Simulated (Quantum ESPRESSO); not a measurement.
# Changing pseudopotentials: SSSP efficiency against GBRV, 14 surfaces

How far does the work function move when only the pseudopotential set and its cutoffs are swapped on fixed atoms, and is the shift the same for all surfaces?

How it was computed: Quantum ESPRESSO 7.5 (pw.x, pp.x): slabs at the tabulated lattice constant, outer layers relaxed under PBE by the unnamed code (PAW) or by pw.x, 16 to 19 Å of vacuum, cold smearing of 0.02 Ry, SCF threshold 1e-7 Ry, k-spacings of 0.17 to 0.35 Å⁻¹ (2π included); slabs of magnetic metals were started with moments, and † marks those that keep one. The work function is the vacuum level of the electrostatic potential less the Fermi level. Covered slabs use open boundaries (ESM, bc1). The reference is PBE with GBRV ultrasoft files; atoms and mesh stay.

The runs side by side:

```
                         surface  PBE, GBRV (eV)  PBE, SSSP efficiency (eV)  shift (eV)  cutoff (Ry), new and old  CPU time, new over old
   Y(0001), 4 layers + Na on hcp            2.36                       2.37       +0.01                    45, 40                     1.3
               Pb(110), 7 layers            3.71                       3.71        0.00                    45, 40                     2.5
Na(110), 5 layers + Ga on hollow            3.86                       3.87       +0.01                    45, 40                     1.2
  Sc(0001), 4 layers + Zn on top            3.89                       3.90       +0.01                    45, 40                     1.7
               Cu(110), 7 layers            4.34                       4.35        0.00                    45, 40                     0.6
  Ti(0001), 4 layers + Pd on top            4.50                       4.50        0.00                    45, 40                     0.3
   Al(111), 5 layers + Se on top            4.52                       4.52        0.00                    45, 40                     1.9
  Sc(0001), 4 layers + Al on top            4.59                       4.59        0.00                    45, 40                     1.9
 Cu(100), 5 layers + P on bridge            4.75                       4.75        0.00                    45, 40                     0.5
               Cu(111), 5 layers            4.78                       4.78        0.00                    45, 40                     0.7
   Nb(110), 5 layers + Si on top            4.86                       4.83       −0.02                    45, 40                     1.5
  Mg(0001), 4 layers + Cl on fcc            4.90                       4.91       +0.01                    45, 40                     0.7
               Rh(100), 7 layers            5.08                       5.07       −0.01                    45, 40                     1.2
   Os(0001), 4 layers + O on fcc            6.33                       6.34       +0.01                    45, 40                     1.2
```

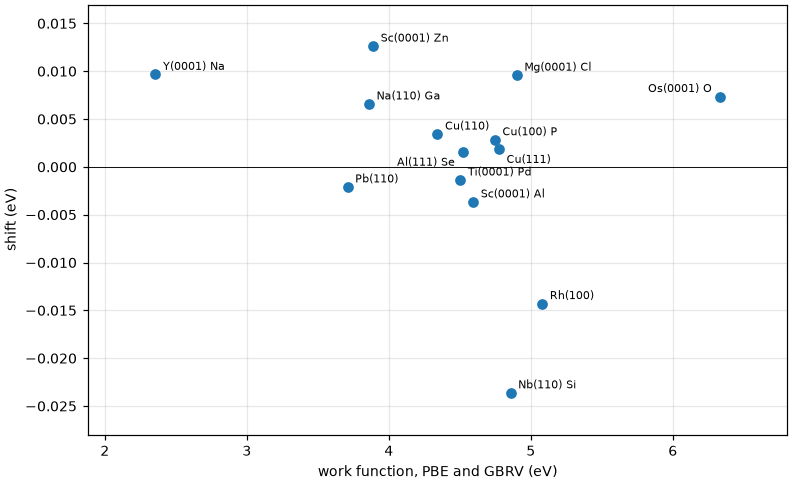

Shift of the work function against its PBE value.

What this shows: The shift runs from −0.02 eV (Nb(110), 5 layers + Si on top) to +0.01 eV (Sc(0001), 4 layers + Zn on top), with a median of 0.00 eV. It is nearly rigid: all surfaces lie within 0.05 eV of the median. 14 of 14 surfaces move by under 0.03 eV. The new level costs 1.2 times the reference's CPU time in the median.

Caveats: Surfaces for which SSSP takes the GBRV files throughout are left out; on covered slabs one element may still share its file. Levels carry 0.01 to 0.02 eV of SCF slack. CPU times come from shared hosts of several kinds and are rough.

Measured cost of this study's runs, whether or not they are used above (PBE), on shared hosts:

| program | run | formula | atoms | k-mesh | cutoff | hardware | runs | wall time |
| --- | --- | --- | --- | --- | --- | --- | --- | --- |
| Quantum ESPRESSO's pw.x | SCF | various | 5 to 7 | 6×6×1 to 12×12×1 | 40 Ry to 45 Ry | 4 MPI ranks of Arm Neoverse V2 | 17 | 66 s to 6.6 min each |
| Quantum ESPRESSO's pp.x | post-processing | various | 5 to 7 | – | – | 4 MPI ranks of Arm Neoverse V2 | 7 | 0.8 to 1.3 s each |
| Quantum ESPRESSO's pw.x | SCF | Pb | 7 | 6×8×1 | 40 Ry to 45 Ry | 4 MPI ranks of Intel Xeon Platinum 8259CL at 2.50GHz (Skylake/Cascade Lake) | 2 | 3.2 to 7.9 min each |
| Quantum ESPRESSO's pp.x | post-processing | Pb | 7 | – | – | 4 MPI ranks of Intel Xeon Platinum 8259CL at 2.50GHz (Skylake/Cascade Lake) | 2 | 1.8 to 5.3 s each |
| Quantum ESPRESSO's pw.x | SCF | Na5Ga; Cu | 5 to 6 | 8×8×1 to 12×12×1 | 40 Ry to 45 Ry | 4 MPI ranks of Arm Neoverse N1 | 5 | 65 s to 12 min each |
| Quantum ESPRESSO's pp.x | post-processing | Na5Ga; Cu | 5 to 6 | – | – | 4 MPI ranks of Arm Neoverse N1 | 3 | 0.96 to 2 s each |
| Quantum ESPRESSO's pw.x | SCF | Ti4Pd; Rh | 5 to 7 | 10×10×1 to 12×12×1 | 40 Ry to 45 Ry | 4 MPI ranks of Arm Neoverse V1 | 5 | 86 s to 16 min each |
| Quantum ESPRESSO's pp.x | post-processing | Ti4Pd; Rh | 5 to 7 | – | – | 4 MPI ranks of Arm Neoverse V1 | 3 | 0.82 to 0.98 s each |
| Quantum ESPRESSO's pw.x | SCF | Al5Se | 6 | 12×12×1 | 40 Ry to 45 Ry | 2 MPI ranks of Arm Neoverse V2 | 3 | 76 s to 2.4 min each |
| Quantum ESPRESSO's pp.x | post-processing | Al5Se | 6 | – | – | 2 MPI ranks of Arm Neoverse V2 | 1 | 0.94 s |
| Quantum ESPRESSO's pw.x | SCF | Nb5Si | 6 | 10×10×1 | 40 Ry to 45 Ry | 4 MPI ranks of Intel Xeon Platinum 8559C (Emerald Rapids) | 3 | 86 s to 2.7 min each |
| Quantum ESPRESSO's pp.x | post-processing | Nb5Si | 6 | – | – | 4 MPI ranks of Intel Xeon Platinum 8559C (Emerald Rapids) | 1 | 1.2 s |
| Quantum ESPRESSO's pw.x | SCF | Mg4Cl | 5 | 12×12×1 | 40 Ry to 45 Ry | 4 MPI ranks of Intel Xeon Platinum 8375C at 2.90GHz (Ice Lake) | 3 | 67 s to 2.6 min each |
| Quantum ESPRESSO's pp.x | post-processing | Mg4Cl | 5 | – | – | 4 MPI ranks of Intel Xeon Platinum 8375C at 2.90GHz (Ice Lake) | 1 | 1.6 s |

Each time is that of one step. Some steps read the files of earlier runs, which need not all be listed here.

[Logs are printed without paths, hosts, clocks, repeated set-up lines and the standing remarks that a program may print on its own settings, such as how far it seeks lower states.]
